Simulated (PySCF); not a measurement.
| atom | x (Å) | y (Å) | z (Å) |
| --- | --- | --- | --- |
| C | -1.7905 | -0.5660 | -1.2922 |
| C | -1.0063 | -0.8740 | -0.0106 |
| F | -1.1708 | -2.2134 | 0.2987 |
| C | 0.4345 | -0.5687 | -0.1259 |
| S | 0.9309 | 1.1004 | -0.2247 |
| C | 2.1145 | 1.0744 | 1.2200 |
| O | -0.2127 | 1.9098 | 0.1984 |
| H | -2.8284 | -0.8597 | -1.1579 |
| H | -1.3676 | -1.1177 | -2.1281 |
| H | -1.7376 | 0.5004 | -1.4889 |
| H | -1.4450 | -0.3043 | 0.8216 |
| H | 1.0903 | -1.3012 | -0.5634 |
| H | 2.5301 | 2.0717 | 1.3143 |
| H | 2.8905 | 0.3512 | 1.0033 |
| H | 1.5636 | 0.8052 | 2.1133 |

Geometry: GFN2-xTB.

Method: UKS B3LYP, pcH-1 on C F H O S, non-relativistic, mean-field spin-orbit, GIAO (PySCF).

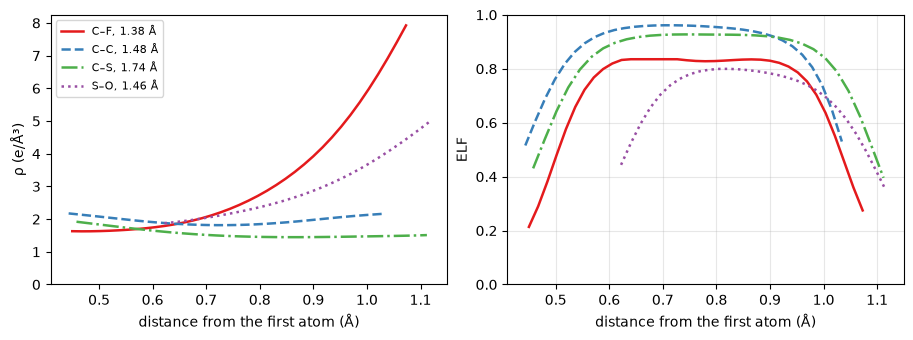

C4H8FOS (doublet). Total electron density and ELF along straight lines between neighbouring atoms. The curves leave out the atomic cores.

Q: What kind of bonding do the profiles show?

A: C–F (1.38 Å): the density is about 2 e/Å³ at the midpoint, with its minimum of 1.6 e/Å³ about 0.5 Å from C; the ELF peaks at about 0.85 between the atoms; a shared but strongly polarised pair.
C–C (1.48 Å): the density is about 1.8 e/Å³ at the midpoint; the ELF peaks at about 0.95 between the atoms (a covalent bond).
C–S (1.74 Å): ρ is about 1.4 e/Å³ halfway; the ELF peaks at about 0.95 between the atoms (a shared electron pair).
S–O (1.46 Å): the density is about 2.1 e/Å³ at the midpoint; the ELF peaks at about 0.80 between the atoms; a polar covalent bond.

Run time: the PySCF run behind this (15 atoms in its input) took 2.7 min of wall time on one thread of Intel Xeon at 2.5 GHz, with a peak memory of 0.97 GiB. The host was shared with other jobs.
